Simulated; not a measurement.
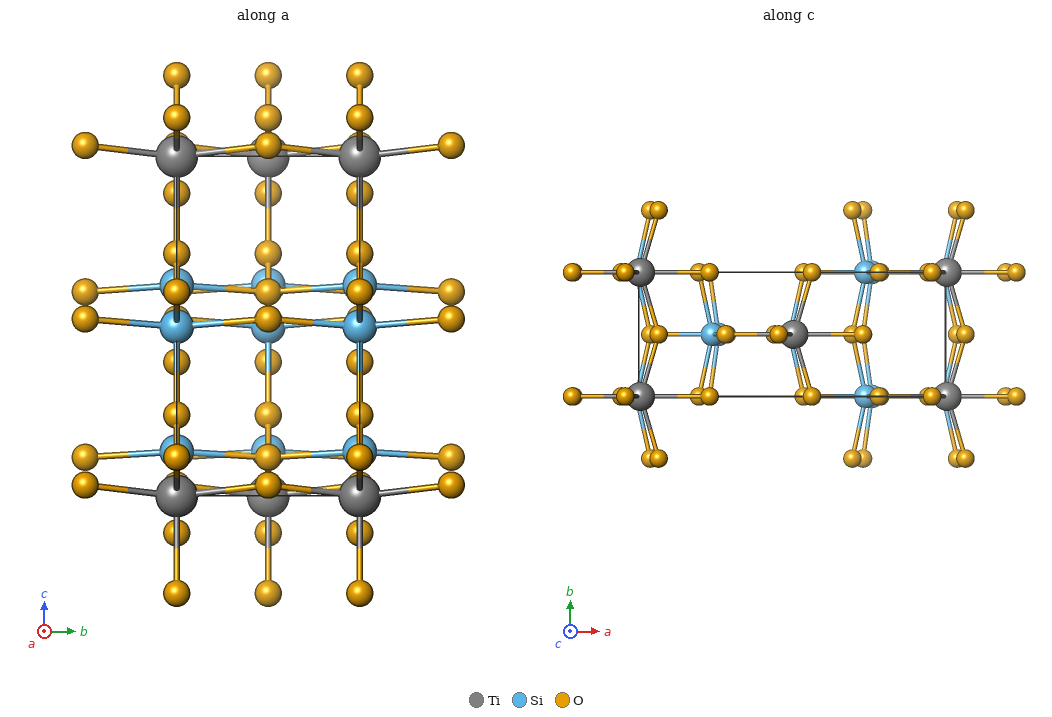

The figure gives a ball-and-stick picture of the atoms, viewed along the a axis and along the c axis. The edges of the conventional unit cell are marked. Some atoms of the next cells are drawn as well.

TiSi3O8, space group Cm (No. 8), a = 9.47 Å, b = 3.56 Å, c = 7.11 Å, α = 90.00°, β = 111.78°, γ = 90.00°.

The calculation: unnamed code, difference of finished runs, DFT, PBE, plane waves, PAW, with 420 eV cutoff.

### How large a gap does the method give, if there is one?

A semiconductor at this level, with a gap of 2.90 eV.

Origin of the cell: a structure type filled with these elements by a generator (whether the compound takes this form wasn't checked). Earlier steps of the study may have refined or changed the cell and positions. It went into a calculation with the program.
